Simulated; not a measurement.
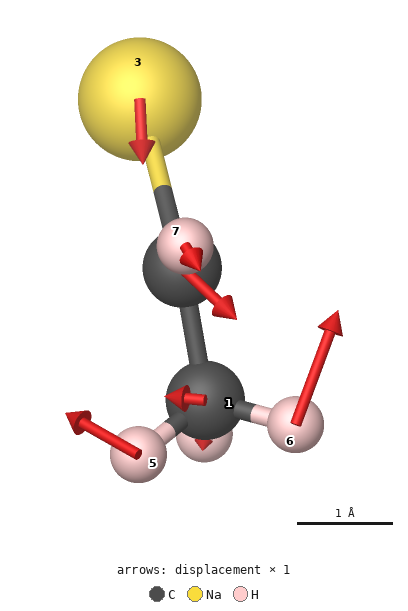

This is a relaxation of C2H4Na (charge +1). The starting structure is drawn; red arrows show the displacements, at their true length. The two geometries are superimposed by the best rigid fit.

The picture is a ball-and-stick view, seen from a free direction.

All numbers below come from an electronic-structure code, RKS PBE0-D4/def2-TZVP. (force threshold 0.005 eV/Å; at most 200 steps)

Question: Which element moves most?

Answer: Hydrogen: up to 1.30 Å, against 0.89 Å for carbon.

Question: What did the optimiser do to the structure, and how much energy did it gain?

Answer: An H atom moves most after the best rigid fit: 1.30 Å. By element the largest moves are H 1.30 Å, C 0.89 Å, Na 0.71 Å. Some distances before and after: C–H 1.104 → 2.115 Å, C–H 2.060 → 1.087 Å, C–Na 3.576 → 2.725 Å, C–Na 2.493 → 2.722 Å. New bonds form: C–H (2.06 → 1.09 Å). Bonds break: C–H (1.10 → 2.12 Å). Bond angles that change, for instance: C–C–Na 129.6° → 76.0°, Na–C–H 121.3° → 99.5°, C–C–H 108.9° → 121.5°. After 31 accepted moves (33 points after the start) the energy has fallen by 244.2 kJ/mol. Largest force component: 0.43 eV/Å at the start, 0.0017 eV/Å at the end. The line search rejected the trial steps at points 14, 23 of the run, counted from 0. Cost: 25 s on 2 threads of AMD EPYC 9R45 96-Core, on a shared host.
